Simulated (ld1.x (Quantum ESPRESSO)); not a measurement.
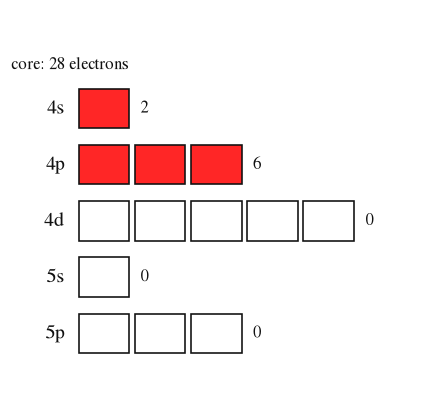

The valence shells of the reference configuration: a box for each of the 2l + 1 orbitals, shaded by the share of the shell that is filled, with the electron count at the right.

# Rb: pseudopotential generation (part 1 of 2)

- system: rubidium (Rb, Z = 37), core [Ar] 3d10, reference valence 4s2 4p6 4d0 5s0 5p0 (an ion of charge +1), valence charge 9.
- method: PAW potential, PBE, fully relativistic, made with ld1.x (Quantum ESPRESSO) 7.5

**Input file**
```
 &input
   title='Rb', zed=37., rel=2, dft='PBE', iswitch=3,
   config='[Kr] 4d0 5s0 5p0', rel_dist='average',
   nld=5, rlderiv=3.15, eminld=-5.0, emaxld=5.0, deld=0.02
 /
 &inputp
   pseudotype=3, lpaw=.true., tm=.true., lloc=-1, rcloc=2.20,
   nlcc=.false.,
   which_augfun='BESSEL', rmatch_augfun=1.95,
   file_pseudopw='Rb.UPF', file_wfcaegen='ae.wfc', file_wfcncgen='nc.wfc', file_beta='beta', file_chi='chi', file_wfcusgen='us.wfc'
 /
6
4S  1  0   2.00   0.00  2.25  2.90  0.0
5S  2  0   0.00   0.00  2.25  2.90  0.0
4P  2  1   6.00   0.00  2.25  2.45  0.0
5P  3  1   0.00   0.00  2.25  2.45  0.0
4D  3  2   0.00   0.00  2.10  2.85  0.0
4D  3  2   0.00   3.80  2.10  2.85  0.0
 &test
   configts(1)='4s2 4p6 4d0 5s0 5p0'
 /
```

**Input of the test run**
```
 &input
   title='Rb', zed=37., rel=2, dft='PBE', iswitch=2,
   config='[Kr] 4d0 5s0 5p0', rel_dist='average'
 /
 &test
   file_pseudo='Rb.UPF', nconf=8,
   configts(1)='4s2 4p6 4d0 5s0 5p0',
   configts(2)='4s2 4p6 4d0 5s1 5p0',
   configts(3)='4s2 4p6 4d0 5s0.5 5p0',
   configts(4)='4s2 4p6 4d0 5s0 5p1',
   configts(5)='4s1 4p6 4d0 5s1 5p0',
   configts(6)='4s2 4p5 4d0 5s1 5p0',
   configts(7)='4s2 4p6 4d0.5 5s0.5 5p0',
   configts(8)='4s2 4p6 4d1 5s0 5p0'
 /
```

Hardware: 1 CPU thread, shared host.

Run as:
```bash
ld1.x < Rb.in > Rb.out
```

**Output**
```
     Program LD1 v.7.5
     --------------------------- All-electron run ----------------------------

     Rb
     dirac relativistic calculation

     atomic number is 37.00
     dft =PBE   lsd =0 sic =0 latt =0  beta=0.20 tr2=1.0E-14
     Exchange-correlation= PBE
                           (   1   4   3   4   0   0   0)
     mesh =1219 r(mesh) = 100.89517 a.u. xmin = -7.00 dx = 0.01250
     1 Ry =  13.60569312 eV, c = 137.03599908

     n l j   nl                  e(Ry)          e(Ha)          e(eV)
     Spin orbit split results
     1 0 0.5 1S 1( 2.00)     -1104.9652      -552.4826    -15033.8168
     2 0 0.5 2S 1( 2.00)      -147.9482       -73.9741     -2012.9381
     2 1 0.5 2P 1( 2.00)      -134.2232       -67.1116     -1826.2002
     2 1 1.5 2P 1( 4.00)      -129.7557       -64.8778     -1765.4161
     3 0 0.5 3S 1( 2.00)       -22.3171       -11.1585      -303.6395
     3 1 0.5 3P 1( 2.00)       -17.4005        -8.7002      -236.7457
     3 1 1.5 3P 1( 4.00)       -16.7294        -8.3647      -227.6152
     4 0 0.5 4S 1( 2.00)        -2.7648        -1.3824       -37.6175
     4 1 0.5 4P 1( 2.00)        -1.6351        -0.8176       -22.2473
     4 1 1.5 4P 1( 4.00)        -1.5700        -0.7850       -21.3603
     3 2 1.5 3D 1( 4.00)        -8.1299        -4.0650      -110.6134
     3 2 2.5 3D 1( 6.00)        -8.0160        -4.0080      -109.0634
     4 2 1.5 4D 1( 0.00)        -0.2764        -0.1382        -3.7611
     4 2 2.5 4D 1( 0.00)        -0.2742        -0.1371        -3.7304
     5 0 0.5 5S 1( 0.00)        -0.4445        -0.2222        -6.0473
     5 1 0.5 5P 1( 0.00)        -0.2684        -0.1342        -3.6512
     5 1 1.5 5P 1( 0.00)        -0.2625        -0.1313        -3.5715
     Averaged results
     1 0     1S 1( 2.00)     -1104.9652      -552.4826    -15033.8168
     2 0     2S 1( 2.00)      -147.9482       -73.9741     -2012.9381
     2 1     2P 1( 6.00)      -131.2449       -65.6224     -1785.6775
     3 0     3S 1( 2.00)       -22.3171       -11.1585      -303.6395
     3 1     3P 1( 6.00)       -16.9531        -8.4766      -230.6587
     4 0     4S 1( 2.00)        -2.7648        -1.3824       -37.6175
     4 1     4P 1( 6.00)        -1.5917        -0.7958       -21.6559
     3 2     3D 1(10.00)        -8.0616        -4.0308      -109.6834
     4 2     4D 1( 0.00)        -0.2751        -0.1375        -3.7427
     5 0     5S 1( 0.00)        -0.4445        -0.2222        -6.0473
     5 1     5P 1( 0.00)        -0.2645        -0.1322        -3.5981

     final scf error:  9.2E-15 reached in  38 iterations

     Etot =   -5962.604883 Ry,   -2981.302441 Ha,  -81125.372251 eV

     Ekin =    6132.488895 Ry,    3066.244448 Ha,   83436.761989 eV
     Encl =  -14381.798298 Ry,   -7190.899149 Ha, -195674.334202 eV
     Eh   =    2488.103874 Ry,    1244.051937 Ha,   33852.377771 eV
     Exc  =    -201.399354 Ry,    -100.699677 Ha,   -2740.177807 eV

     normalization and overlap integrals

     s(1S/1S) =  1.000000  <r> =   0.0403  <r2> =    0.0022  r(max) =   0.0264
     s(2S/2S) =  1.000000  <r> =   0.1776  <r2> =    0.0372  r(max) =   0.1498
     s(2P/2P) =  1.000000  <r> =   0.1523  <r2> =    0.0285  r(max) =   0.1181
     s(2P/2P) =  1.000000  <r> =   0.1563  <r2> =    0.0299  r(max) =   0.1211
     s(3S/3S) =  1.000000  <r> =   0.5104  <r2> =    0.2994  r(max) =   0.4500
     s(3P/3P) =  1.000000  <r> =   0.5116  <r2> =    0.3061  r(max) =   0.4389
     s(3P/3P) =  1.000000  <r> =   0.5221  <r2> =    0.3186  r(max) =   0.4500
     s(4S/4S) =  1.000000  <r> =   1.4536  <r2> =    2.4092  r(max) =   1.2543
     s(4P/4P) =  1.000000  <r> =   1.6898  <r2> =    3.3073  r(max) =   1.4037
     s(4P/4P) =  1.000000  <r> =   1.7268  <r2> =    3.4545  r(max) =   1.4392
     s(3D/3D) =  1.000000  <r> =   0.5231  <r2> =    0.3354  r(max) =   0.3922
     s(3D/3D) =  1.000000  <r> =   0.5269  <r2> =    0.3402  r(max) =   0.3922
     s(4D/4D) =  1.000000  <r> =   3.6500  <r2> =   16.4696  r(max) =   2.6224
     s(4D/4D) =  1.000000  <r> =   3.6779  <r2> =   16.7146  r(max) =   2.6224
     s(5S/5S) =  1.000000  <r> =   4.2908  <r2> =   20.8193  r(max) =   3.7681
     s(5P/5P) =  1.000000  <r> =   5.5224  <r2> =   34.8209  r(max) =   4.7189
     s(5P/5P) =  1.000000  <r> =   5.6187  <r2> =   36.0498  r(max) =   4.7783

     ------------------------ End of All-electron run ------------------------

     --------------------- Generating PAW atomic setup --------------------

      Generating local potential from pseudized AE potential:
      Matching radius rcloc =   2.2000

      Local pseudo, rcloc= 2.201 Estimated cut-off energy=     4.97 Ry

      Computing core charge for PAW:

       r > 0.93 : true rho core
       r < 0.93 : rho core = a sin(br)/r    a=  13.86  b=   2.91

      Integrated core pseudo-charge :   5.70

     Fully relativistic calculation: |psi|^2

     Wfc 4S LC norm =  0.99984475 SC norm =  0.00015519 missing  0.00000007
     Speed at rcutus      0.248 a.u.,  v/c =  0.001807,  (v/c)^2 = -0.00000327

     Wfc 5S LC norm =  0.99997924 SC norm =  0.00001900 missing  0.00000176
     Speed at rcutus      0.389 a.u.,  v/c =  0.002839,  (v/c)^2 =  0.00000806

     Wfc 4P LC norm =  0.99988375 SC norm =  0.00011615 missing  0.00000010
     Speed at rcutus      0.135 a.u.,  v/c =  0.000989,  (v/c)^2 = -0.00000098

     Wfc 4P LC norm =  0.99988819 SC norm =  0.00011139 missing  0.00000042
     Speed at rcutus      0.057 a.u.,  v/c =  0.000415,  (v/c)^2 = -0.00000017

     Wfc 5P LC norm =  0.99998649 SC norm =  0.00001290 missing  0.00000061
     Speed at rcutus      0.133 a.u.,  v/c =  0.000969,  (v/c)^2 =  0.00000094

     Wfc 5P LC norm =  0.99998681 SC norm =  0.00001082 missing  0.00000237
     Speed at rcutus      0.113 a.u.,  v/c =  0.000824,  (v/c)^2 =  0.00000068

     Wfc 4D LC norm =  0.99997278 SC norm =  0.00002696 missing  0.00000026
     Speed at rcutus      0.486 a.u.,  v/c =  0.003547,  (v/c)^2 =  0.00001258

     Wfc 4D LC norm =  0.99997322 SC norm =  0.00002242 missing  0.00000436
     Speed at rcutus      0.485 a.u.,  v/c =  0.003542,  (v/c)^2 =  0.00001254
      Wfc-us  4S rcutus= 2.898  Estimated cut-off energy=     6.79 Ry
      Wfc-us  5S rcutus= 2.898  Estimated cut-off energy=    14.03 Ry
      Wfc-us  4P rcutus= 2.433  Estimated cut-off energy=    14.02 Ry
      Wfc-us  4P rcutus= 2.433  Estimated cut-off energy=    13.96 Ry
      Wfc-us  5P rcutus= 2.433  Estimated cut-off energy=    25.12 Ry
      Wfc-us  5P rcutus= 2.433  Estimated cut-off energy=    24.63 Ry
      Wfc-us  4D rcutus= 2.827  Estimated cut-off energy=    13.93 Ry
      Wfc-us  4D rcutus= 2.827  Estimated cut-off energy=    13.92 Ry
      Wfc-us  4D rcutus= 2.827  Estimated cut-off energy=    15.09 Ry
      Wfc-us  4D rcutus= 2.827  Estimated cut-off energy=    15.05 Ry

     Required augmentation: BESSEL   radius:    1.950000
     Suggested rho cutoff for augmentation:  25.66 Ry

     Estimated PAW energy = -239.818734 Ryd

     The PAW screened D coefficients
     0.30827     2.00397     0.00000     0.00000     0.00000     0.00000
     0.00000     0.00000     0.00000     0.00000
     2.00397     1.76711     0.00000     0.00000     0.00000     0.00000
     0.00000     0.00000     0.00000     0.00000
     0.00000     0.00000    -0.11199     0.00000     0.12645     0.00000
     0.00000     0.00000     0.00000     0.00000
     0.00000     0.00000     0.00000    -0.01369     0.00000     0.12346
     0.00000     0.00000     0.00000     0.00000
     0.00000     0.00000     0.12645     0.00000     0.03067     0.00000
     0.00000     0.00000     0.00000     0.00000
     0.00000     0.00000     0.00000     0.12346     0.00000     0.03504
     0.00000     0.00000     0.00000     0.00000
     0.00000     0.00000     0.00000     0.00000     0.00000     0.00000
    -0.03610     0.00000     0.00216     0.00000
     0.00000     0.00000     0.00000     0.00000     0.00000     0.00000
     0.00000    -0.03309     0.00000     0.00216
     0.00000     0.00000     0.00000     0.00000     0.00000     0.00000
     0.00216     0.00000     0.53134     0.00000
     0.00000     0.00000     0.00000     0.00000     0.00000     0.00000
     0.00000     0.00216     0.00000     0.52956

     The PAW descreened D coefficients (US)
     1.78784    -0.09398     0.00000     0.00000     0.00000     0.00000
     0.00000     0.00000     0.00000     0.00000
    -0.09398    -0.77636     0.00000     0.00000     0.00000     0.00000
     0.00000     0.00000     0.00000     0.00000
     0.00000     0.00000     0.54888     0.00000    -0.09528     0.00000
     0.00000     0.00000     0.00000     0.00000
     0.00000     0.00000     0.00000     0.48818     0.00000    -0.05633
     0.00000     0.00000     0.00000     0.00000
     0.00000     0.00000    -0.09528     0.00000    -0.19051     0.00000
     0.00000     0.00000     0.00000     0.00000
     0.00000     0.00000     0.00000    -0.05633     0.00000    -0.13620
     0.00000     0.00000     0.00000     0.00000
     0.00000     0.00000     0.00000     0.00000     0.00000     0.00000
     0.23507     0.00000     0.79023     0.00000
     0.00000     0.00000     0.00000     0.00000     0.00000     0.00000
     0.00000     0.22471     0.00000     0.77594
     0.00000     0.00000     0.00000     0.00000     0.00000     0.00000
     0.79023     0.00000     1.32454     0.00000
     0.00000     0.00000     0.00000     0.00000     0.00000     0.00000
     0.00000     0.77594     0.00000     1.32755

     ------------------- End of pseudopotential generation -------------------

     --------------------------- All-electron run ----------------------------

     Rb
     dirac relativistic calculation

     atomic number is 37.00
     dft = SLA  PW   PBX  PBC   lsd =0 sic =0 latt =0  beta=0.20 tr2=1.0E-14
     Exchange-correlation=  SLA  PW   PBX  PBC
                           (   1   4   3   4   0   0   0)
     mesh =1219 r(mesh) = 100.89517 a.u. xmin = -7.00 dx = 0.01250
     1 Ry =  13.60569312 eV, c = 137.03599908

     n l j   nl                  e(Ry)          e(Ha)          e(eV)
     Spin orbit split results
     1 0 0.5 1S 1( 2.00)     -1104.9652      -552.4826    -15033.8168
     2 0 0.5 2S 1( 2.00)      -147.9482       -73.9741     -2012.9381
     2 1 0.5 2P 1( 2.00)      -134.2232       -67.1116     -1826.2002
     2 1 1.5 2P 1( 4.00)      -129.7557       -64.8778     -1765.4161
     3 0 0.5 3S 1( 2.00)       -22.3171       -11.1585      -303.6395
     3 1 0.5 3P 1( 2.00)       -17.4005        -8.7002      -236.7457
     3 1 1.5 3P 1( 4.00)       -16.7294        -8.3647      -227.6152
     4 0 0.5 4S 1( 2.00)        -2.7648        -1.3824       -37.6175
     4 1 0.5 4P 1( 2.00)        -1.6351        -0.8176       -22.2473
     4 1 1.5 4P 1( 4.00)        -1.5700        -0.7850       -21.3603
     3 2 1.5 3D 1( 4.00)        -8.1299        -4.0650      -110.6134
     3 2 2.5 3D 1( 6.00)        -8.0160        -4.0080      -109.0634
     4 2 1.5 4D 1( 0.00)        -0.2764        -0.1382        -3.7611
     4 2 2.5 4D 1( 0.00)        -0.2742        -0.1371        -3.7304
     5 0 0.5 5S 1( 0.00)        -0.4445        -0.2222        -6.0473
     5 1 0.5 5P 1( 0.00)        -0.2684        -0.1342        -3.6512
     5 1 1.5 5P 1( 0.00)        -0.2625        -0.1313        -3.5715
     Averaged results
     1 0     1S 1( 2.00)     -1104.9652      -552.4826    -15033.8168
     2 0     2S 1( 2.00)      -147.9482       -73.9741     -2012.9381
     2 1     2P 1( 6.00)      -131.2449       -65.6224     -1785.6775
     3 0     3S 1( 2.00)       -22.3171       -11.1585      -303.6395
     3 1     3P 1( 6.00)       -16.9531        -8.4766      -230.6587
     4 0     4S 1( 2.00)        -2.7648        -1.3824       -37.6175
     4 1     4P 1( 6.00)        -1.5917        -0.7958       -21.6559
     3 2     3D 1(10.00)        -8.0616        -4.0308      -109.6834
     4 2     4D 1( 0.00)        -0.2751        -0.1375        -3.7427
     5 0     5S 1( 0.00)        -0.4445        -0.2222        -6.0473
     5 1     5P 1( 0.00)        -0.2645        -0.1322        -3.5981

     final scf error:  9.2E-15 reached in  38 iterations

     Etot =   -5962.604883 Ry,   -2981.302441 Ha,  -81125.372251 eV

     Ekin =    6132.488895 Ry,    3066.244448 Ha,   83436.761989 eV
     Encl =  -14381.798298 Ry,   -7190.899149 Ha, -195674.334202 eV
     Eh   =    2488.103874 Ry,    1244.051937 Ha,   33852.377771 eV
     Exc  =    -201.399354 Ry,    -100.699677 Ha,   -2740.177807 eV

     normalization and overlap integrals

     s(1S/1S) =  1.000000  <r> =   0.0403  <r2> =    0.0022  r(max) =   0.0264
     s(2S/2S) =  1.000000  <r> =   0.1776  <r2> =    0.0372  r(max) =   0.1498
     s(2P/2P) =  1.000000  <r> =   0.1523  <r2> =    0.0285  r(max) =   0.1181
     s(2P/2P) =  1.000000  <r> =   0.1563  <r2> =    0.0299  r(max) =   0.1211
     s(3S/3S) =  1.000000  <r> =   0.5104  <r2> =    0.2994  r(max) =   0.4500
     s(3P/3P) =  1.000000  <r> =   0.5116  <r2> =    0.3061  r(max) =   0.4389
     s(3P/3P) =  1.000000  <r> =   0.5221  <r2> =    0.3186  r(max) =   0.4500
     s(4S/4S) =  1.000000  <r> =   1.4536  <r2> =    2.4092  r(max) =   1.2543
     s(4P/4P) =  1.000000  <r> =   1.6898  <r2> =    3.3073  r(max) =   1.4037
     s(4P/4P) =  1.000000  <r> =   1.7268  <r2> =    3.4545  r(max) =   1.4392
     s(3D/3D) =  1.000000  <r> =   0.5231  <r2> =    0.3354  r(max) =   0.3922
     s(3D/3D) =  1.000000  <r> =   0.5269  <r2> =    0.3402  r(max) =   0.3922
     s(4D/4D) =  1.000000  <r> =   3.6500  <r2> =   16.4696  r(max) =   2.6224
     s(4D/4D) =  1.000000  <r> =   3.6779  <r2> =   16.7146  r(max) =   2.6224
     s(5S/5S) =  1.000000  <r> =   4.2908  <r2> =   20.8193  r(max) =   3.7681
     s(5P/5P) =  1.000000  <r> =   5.5224  <r2> =   34.8209  r(max) =   4.7189
     s(5P/5P) =  1.000000  <r> =   5.6187  <r2> =   36.0498  r(max) =   4.7783

     ------------------------ End of All-electron run ------------------------

     Computing logarithmic derivative in   3.14355
     Computing logarithmic derivative in   3.14355
     Computing the partial wave expansion
     R is outside the sphere for l=    0 j= 0.50
     R is outside the sphere for l=    0 j= 0.50
     R is outside the sphere for l=    1 j= 0.50
     R is outside the sphere for l=    1 j= 0.50
     R is outside the sphere for l=    1 j= 1.50
     R is outside the sphere for l=    1 j= 1.50
     R is outside the sphere for l=    2 j= 1.50
     R is outside the sphere for l=    2 j= 1.50
     R is outside the sphere for l=    2 j= 2.50
     R is outside the sphere for l=    2 j= 2.50

     ---------------------- Testing the pseudopotential ----------------------

     Rb
     dirac relativistic calculation

     atomic number is 37.00   valence charge is  9.00
     dft = SLA  PW   PBX  PBC   lsd =0 sic =0 latt =0  beta=0.20 tr2=1.0E-14
     mesh =1219 r(mesh) = 100.89517 xmin = -7.00 dx = 0.01250

     n l  j  nl             e AE (Ry)       e PS (Ry)    De AE-PS (Ry)
     1 0 0.5 4S   1( 2.00)       -2.76483       -2.76484        0.00000
     2 1 0.5 4P   1( 2.00)       -1.63514       -1.63514        0.00000
     2 1 1.5 4P   1( 4.00)       -1.56995       -1.56995        0.00000
     3 2 1.5 4D   1( 0.00)       -0.27644       -0.27644       -0.00000
     3 2 2.5 4D   1( 0.00)       -0.27418       -0.27418        0.00000
     2 0 0.5 5S   1( 0.00)       -0.44447       -0.44447        0.00000
     3 1 0.5 5P   1( 0.00)       -0.26836       -0.26836       -0.00000
     3 1 1.5 5P   1( 0.00)       -0.26250       -0.26250       -0.00000

     eps = 6.6E-17  iter =  4

     Etot =   -5962.604883 Ry,   -2981.302441 Ha,  -81125.372251 eV
     Etotps =  -239.818735 Ry,    -119.909367 Ha,   -3262.900113 eV

     Ekin =      75.598981 Ry,      37.799491 Ha,    1028.576541 eV
     Encl =    -149.086066 Ry,     -74.543033 Ha,   -2028.419266 eV
     Ehrt =      35.067699 Ry,      17.533849 Ha,     477.120347 eV
     Ecxc =    -201.399349 Ry,    -100.699674 Ha,   -2740.177735 eV

     ---------------------- End of pseudopotential test ----------------------
```

**Output of the test run (extracts)**
```
     ---------------------- Testing the pseudopotential ----------------------

     Rb
     dirac relativistic calculation

     atomic number is 37.00   valence charge is  9.00
     dft =SLA  PW   PBX  PBC   lsd =0 sic =0 latt =0  beta=0.20 tr2=1.0E-14
     mesh =1219 r(mesh) = 100.89517 xmin = -7.00 dx = 0.01250

     n l  j  nl             e AE (Ry)       e PS (Ry)    De AE-PS (Ry)
     1 0 0.5 4S   1( 2.00)       -2.76483       -2.76484        0.00000
     2 1 0.5 4P   1( 2.00)       -1.63514       -1.63514        0.00000
     2 1 1.5 4P   1( 4.00)       -1.56995       -1.56995        0.00000
     3 2 1.5 4D   1( 0.00)       -0.27644       -0.27644       -0.00000
     3 2 2.5 4D   1( 0.00)       -0.27418       -0.27418        0.00000
     2 0 0.5 5S   1( 0.00)       -0.44447       -0.44447        0.00000
     3 1 0.5 5P   1( 0.00)       -0.26836       -0.26836       -0.00000
     3 1 1.5 5P   1( 0.00)       -0.26250       -0.26250       -0.00000

     eps = 6.6E-17  iter =  4

     Etot =   -5962.604883 Ry,   -2981.302441 Ha,  -81125.372251 eV
     Etotps =  -239.818735 Ry,    -119.909367 Ha,   -3262.900113 eV

     Ekin =      75.598981 Ry,      37.799491 Ha,    1028.576541 eV
     Encl =    -149.086066 Ry,     -74.543033 Ha,   -2028.419266 eV
     Ehrt =      35.067699 Ry,      17.533849 Ha,     477.120347 eV
     Ecxc =    -201.399349 Ry,    -100.699674 Ha,   -2740.177735 eV

     ---------------------- End of pseudopotential test ----------------------

     ---------------------- Testing the pseudopotential ----------------------

     Rb
     dirac relativistic calculation

     atomic number is 37.00   valence charge is  9.00
     dft =SLA  PW   PBX  PBC   lsd =0 sic =0 latt =0  beta=0.20 tr2=1.0E-14
     mesh =1219 r(mesh) = 100.89517 xmin = -7.00 dx = 0.01250

     n l  j  nl             e AE (Ry)       e PS (Ry)    De AE-PS (Ry)
     1 0 0.5 4S   1( 2.00)       -2.34319       -2.34142       -0.00177
     2 1 0.5 4P   1( 2.00)       -1.21684       -1.21442       -0.00242
     2 1 1.5 4P   1( 4.00)       -1.15226       -1.14988       -0.00239
     3 2 1.5 4D   1( 0.00)       -1.20155       -0.36047       -0.84109  !
     3 2 2.5 4D   1( 0.00)       -1.20122       -0.36037       -0.84086  !
     2 0 0.5 5S   1( 1.00)       -0.16400       -0.16419        0.00020
     3 1 0.5 5P   1( 0.00)       -0.05650       -0.05621       -0.00029
     3 1 1.5 5P   1( 0.00)       -0.05434       -0.05403       -0.00031

     eps = 9.0E-15  iter = 14

     Etot =   -5962.910185 Ry,   -2981.455092 Ha,  -81129.526094 eV
     Etotps =  -240.124291 Ry,    -120.062146 Ha,   -3267.057415 eV
     dEtot_ae =      -0.305302 Ry
     dEtot_ps =      -0.305556 Ry,   Delta E=       0.000254 Ry

     Ekin =      76.671836 Ry,      38.335918 Ha,    1043.173475 eV
     Encl =    -153.784867 Ry,     -76.892433 Ha,   -2092.349701 eV
     Ehrt =      38.630548 Ry,      19.315274 Ha,     525.595377 eV
     Ecxc =    -201.641808 Ry,    -100.820904 Ha,   -2743.476565 eV

     ---------------------- End of pseudopotential test ----------------------
```

(Continued in part 2.) Outcome of the run: generated.

Time and hardware: the calculation behind this needed 4.4 s on one thread (processor not recorded).
